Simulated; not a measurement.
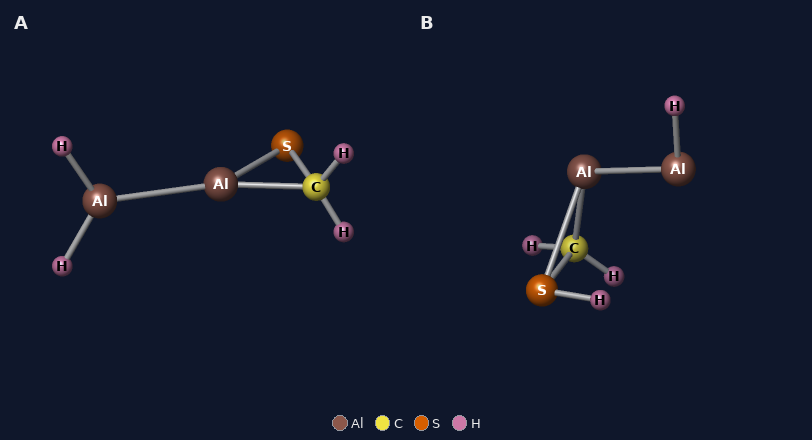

2 stationary structures of one formula. Geometries: PBE0-D4/def2-TZVP. Electronic energies: PBE-D4/def2-TZVPP, without zero-point energy. No frequency run is at hand to confirm each as a minimum. Each is one conformer, not always the lowest.

Rank them by energy, lowest first.

A is lowest (Cs); B lies 1.092 eV above it (C1).

Give E(B) − E(A) in eV at these levels too: PBE-D4/def2-TZVPP; ωB97M-V/def2-TZVPP; PBE0-D4/def2-TZVP; B3LYP-D4/def2-TZVPP; PBE0-D4/def2-TZVPP; r2SCAN-D4/def2-TZVPP; RHF-CCSD(T) (frozen core)/def2-TZVPP.

```
                               level  E(B) − E(A) (eV)
                   PBE-D4/def2-TZVPP            +1.092
                  ωB97M-V/def2-TZVPP            +1.280
                   PBE0-D4/def2-TZVP            +1.250
                 B3LYP-D4/def2-TZVPP            +1.214
                  PBE0-D4/def2-TZVPP            +1.240
                r2SCAN-D4/def2-TZVPP            +1.351
RHF-CCSD(T) (frozen core)/def2-TZVPP            +1.256
```

Cost: 14 timed runs behind this (inputs of 8 atoms) needed 2.7 to 62 s of wall time each (median 6 s), on 2 threads of Arm Neoverse V1. Of these: PBE-D4/def2-TZVPP (2 runs), 2.7 to 3 s each; CCSD(T)/def2-TZVPP (2 runs), 56 to 62 s each. Each time covers all that its run computed. The hosts were shared, and the program was a development build.
